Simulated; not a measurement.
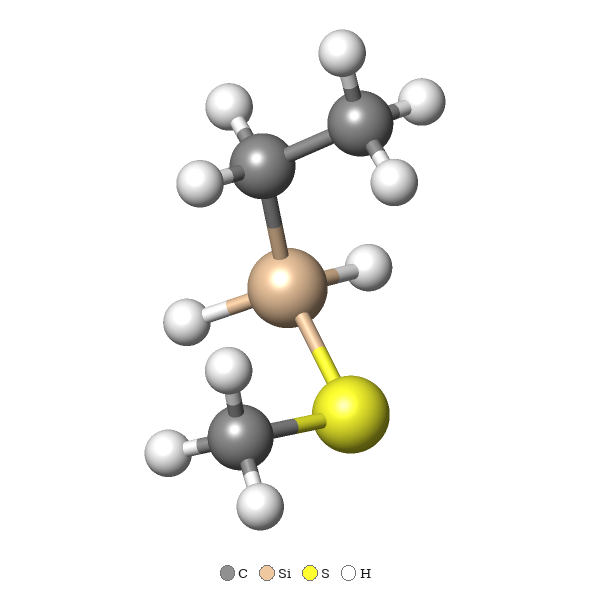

Figure made from data computed with an electronic-structure code.

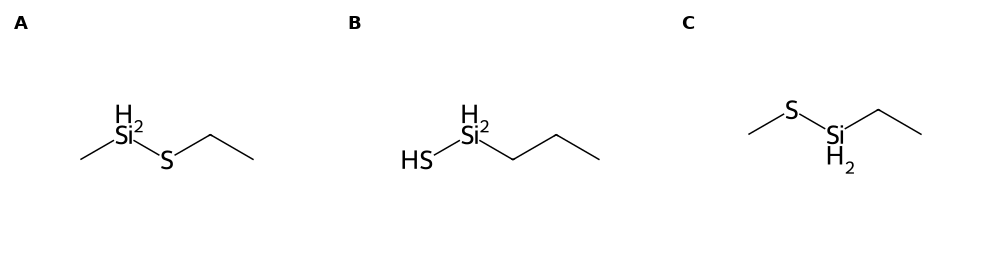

Question: The first picture shows one of the molecules drawn in the second. Which?

Answer: C, `CC[SiH2]SC`.

Time and hardware: 3 timed runs behind this took 12 to 17 s of wall time each, on one NVIDIA H100 GPU, with 2 threads of AMD EPYC 7R13. Shared hosts and GPUs; development build.
